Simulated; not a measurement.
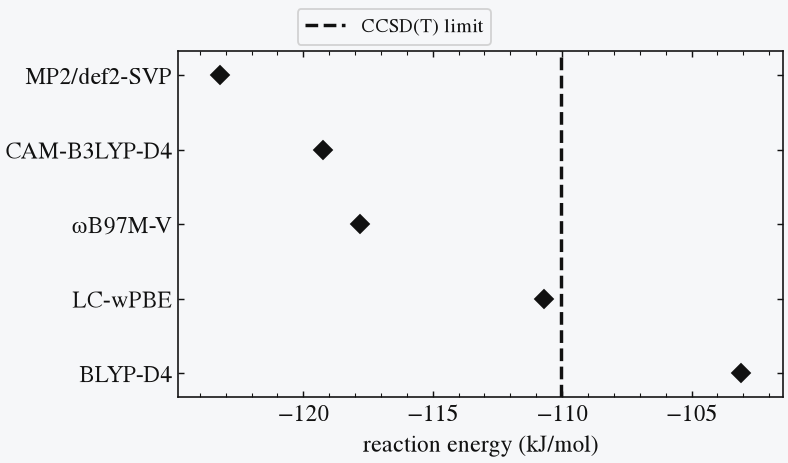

Electronic reaction energy of Si₂H₃Cl₂F (F[Si]([SiH3])(Cl)Cl) + H₂O (O) → SiHOCl₂F (O[Si](F)(Cl)Cl) + SiH₄ ([SiH4]) (SMILES in brackets) at several levels (functionals in def2-TZVPP unless a basis is named), isolated molecules at PBE0-D4 triple-zeta geometries, minima by their frequencies, no zero-point or thermal terms. The line is frozen-core CCSD(T) at the basis limit (MP2 extrapolated from triple and quadruple zeta, plus CCSD(T) less MP2 in a smaller set). No dispersion term is added to LC-wPBE. The distance of MP2/def2-SVP to the limit includes basis error. The limit lies 5.9 kJ/mol from CCSD(T)/def2-TZVPP, so the line itself is uncertain by a part of that.

Q: What range do the values span, the line included?

A: From −123.2 kJ/mol (MP2/def2-SVP) to −103.1 kJ/mol (BLYP-D4).

Q: What do zero-point energy and temperature add?

A: Zero-point change −3.3 kJ/mol; at 298.15 K and 1 bar the CCSD(T) limit plus thermal terms gives an enthalpy of reaction of −116.5 and a free energy of −111.3 kJ/mol (harmonic PBE0-D4 modes, ideal gas).
